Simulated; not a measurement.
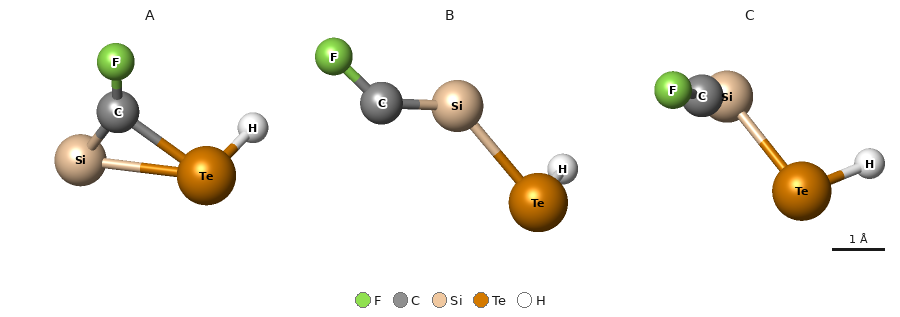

3 geometries from one relaxation of CHFSiTe, in shuffled order. A ball-and-stick model, seen from a free direction.

Theory: RKS PBE0-D4/def2-TZVP. Set-up: force threshold 0.005 eV/Å; at most 200 steps.

Question: Order the frames from highest to lowest energy.

Answer: B, C, A. They are steps 0, 26, 38, at +33.4 kcal/mol, +19.9 kcal/mol relative to the last. Over 32 accepted moves (38 points after the start) the energy falls by 33.4 kcal/mol. Largest force component: 1.9 eV/Å at the start, 0.0023 eV/Å at the end. The line search rejected the trial steps at points 2, 7, 14, 22, 31, 35 of the run, counted from 0. The Si atom moves most after the best rigid fit: 2.04 Å. Largest moves by element: Si 2.04 Å, F 1.61 Å, H 1.18 Å, Te 0.93 Å, C 0.89 Å. Some distances before and after: C–Te 3.809 → 2.141 Å, Si–Te 2.480 → 2.684 Å, H–Te 1.661 → 1.681 Å, C–F 1.334 → 1.316 Å. New bonds form, among them: C–Te (3.81 → 2.14 Å). Bond angles that change, for instance: C–Si–Te 129.5° → 52.8°, F–C–Si 137.2° → 151.1°, Si–Te–H 89.4° → 101.0°. Among other motions, torsion angles change about Si–Te by about 115°. The run took 2.4 min on 2 threads of Arm Neoverse V1 (shared host).
